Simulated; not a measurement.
# C2H5N: rigid torsion scan

The task is a rigid torsion scan, for C2H5N.

Program: an electronic-structure code, driven from Python. Level of theory: r2SCAN0/def2-SVP. These are calculated values, not measurements.

## 1. The system

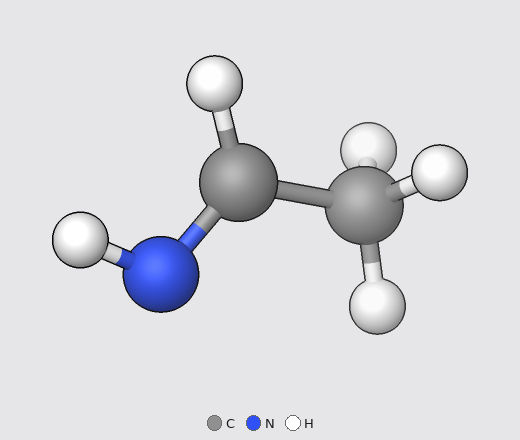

The structure that the script starts from, seen from a chosen angle (carbon grey, nitrogen blue, hydrogen white).

No structure file is read: the coordinates are typed or built in the script.

## 2. The code

The input, run_torsion.py:

```python
"""Energy of C2H5N as one group turns about a bond."""

import logging
import sys

import dft as az
from ase import Atoms

logging.basicConfig(stream=sys.stdout, format="%(levelname)s %(message)s")
log = logging.getLogger("c2h5n")
log.setLevel(logging.INFO)

atoms = Atoms(["C", "C", "N", "H", "H", "H", "H", "H"], positions=[
    (-0.9676, 0.0226, -0.1194),
    (0.4903, 0.1193, 0.1961),
    (1.3609, -0.6023, -0.4238),
    (2.3027, -0.3961, -0.071),
    (-1.15, -0.7116, -0.9078),
    (-1.5069, -0.2678, 0.7858),
    (-1.3259, 1.004, -0.4403),
    (0.7964, 0.8318, 0.9803),
])

# relax first, so that the scan starts from a minimum
first = (
    az.Crystal.molecule_from_ase(atoms).calculation()
    .basis(gaussian="def2-SVP")
    .functional("R2SCAN0")
    .relax(force_tolerance=0.02, max_steps=80)
)
atoms.positions = first.run(threads=1, backend="cpu").report["positions_ang"]

start = atoms.get_dihedral(2, 1, 0, 4)
energies = {}
for turn in range(0, 121, 15):
    turned = atoms.copy()
    turned.set_dihedral(2, 1, 0, 4, start + turn, indices=[0, 4, 5, 6])
    job = (
        az.Crystal.molecule_from_ase(turned).calculation()
        .basis(gaussian="def2-SVP")
        .functional("R2SCAN0")
    )
    energies[round((start + turn) % 360)] = job.run(threads=1, backend="cpu").report["free_energy_ev"]
floor = min(energies.values())
log.info("dihedral N2-C1-C0-H4 (deg)   E - E(min) (kJ/mol)")
for angle, e in sorted(energies.items()):
    log.info(f"{angle:8d} {96.485332 * (e - floor):14.3f}  " + "#" * int(30 * (e - floor) / max(max(energies.values()) - floor, 1e-9)))
```

## 3. The run

Started as:

```console
python run_torsion.py
```

Standard output:

```text
INFO dihedral N2-C1-C0-H4 (deg)   E - E(min) (kJ/mol)
INFO        0          0.000
INFO       15          1.182  ####
INFO       30          4.059  ##############
INFO       45          7.013  #########################
INFO       60          8.399  ##############################
INFO       75          7.492  ##########################
INFO       90          4.889  #################
INFO      105          2.150  #######
INFO      120          0.877  ###
```

It took 27 s on 1 thread of Intel Xeon Platinum 8488C (Sapphire Rapids), shared host; peak memory 0.21 GiB.

Lines on the test bed's own set-up are left out of the output.

## 4. Path of the relaxation of run 0

Relaxation path:

| step | energy from step 1 (eV) | largest force component (eV/Å) |
| --- | --- | --- |
| 1 | 0.0000 | 1.2288 |
| 2 | -0.0331 | 0.2870 |
| 3 | -0.0355 | 0.0205 |
| 4 | -0.0356 | 0.0291 |
| 5 | -0.0356 | 0.0059 |

Step 1 is the start.

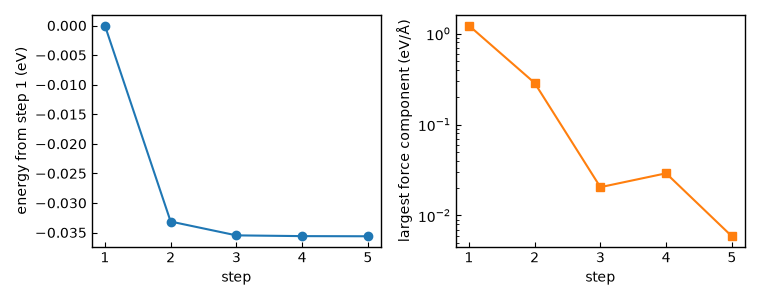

Energy and largest force along the relaxation.

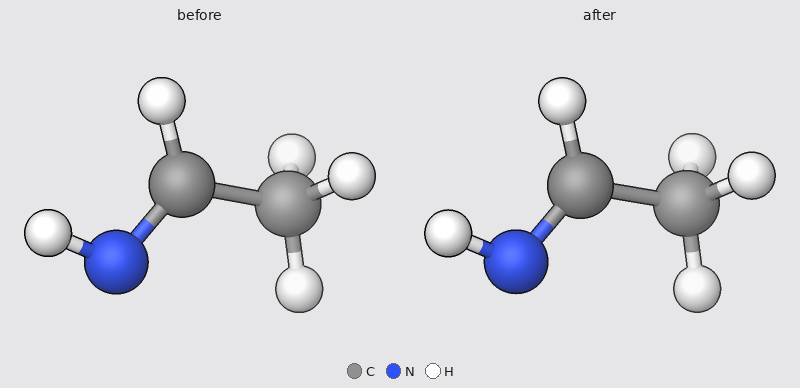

Before and after, at one scale. The change is too small to see at this scale.

Before: Bond lengths: C1–C2 1.495 Å, C2–N3 1.290 Å, N3–H4 1.027 Å, C1–H5 1.093 Å, C1–H6 1.093 Å, C1–H7 1.093 Å, C2–H8 1.103 Å. Angles: C1–C2–N3 121.4°, C1–C2–H8 117.6°, N3–C2–H8 121.1°, C2–C1–H5 111.0°, C2–C1–H6 108.9°, C2–C1–H7 108.9°, H5–C1–H6 109.7°, H5–C1–H7 109.7°, H6–C1–H7 108.7°, C2–N3–H4 110.0°.

After: Bond lengths: C1–C2 1.488 Å, C2–N3 1.264 Å, N3–H4 1.020 Å, C1–H5 1.094 Å, C1–H6 1.098 Å, C1–H7 1.098 Å, C2–H8 1.106 Å. Angles: C1–C2–N3 122.1°, C1–C2–H8 115.3°, N3–C2–H8 122.7°, C2–C1–H5 110.0°, C2–C1–H6 110.5°, C2–C1–H7 110.5°, H5–C1–H6 109.5°, H5–C1–H7 109.5°, H6–C1–H7 106.7°, C2–N3–H4 110.3°.

Run 0 is this relaxation; the runs after it count from 1.

## 5. The runs side by side

The 9 runs, in the order started:

```tsv
run	turn (°)	energy from run 1 (eV)	SCF cycles	CPU time (s)
1	0	0.0000	16	1.4
2	15	0.0123	16	2
3	30	0.0421	16	2.6
4	45	0.0727	16	1.6
5	60	0.0871	16	2.5
6	75	0.0777	16	1.5
7	90	0.0507	16	1.4
8	105	0.0223	16	1.4
9	120	0.0091	16	1.4
```

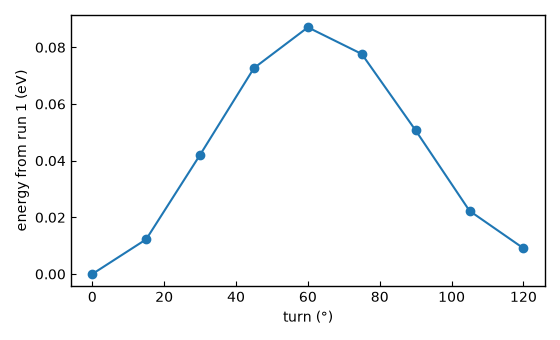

Energy against turn; lines join the points.

## 6. Outcome

| quantity | value |
| --- | --- |
| runs compared | 9 |
| range of energy | 0.087 eV |
| lowest point, turn (°) | 0 |

The lowest point lies at a turn of 0°, the highest 0.087 eV (8.4 kJ/mol) above it at 60°. The grid can miss the true lowest and highest points, and the rest of the molecule is held rigid. Run 0: The relaxation took 4 moves; the largest shift is 0.021 Å. The scan is rigid and the energies are electronic, in a modest basis. With rigid groups the curve can differ much from the relaxed path, the start wasn't checked as a minimum of this torsion, and equivalent turns needn't return to the same energy.
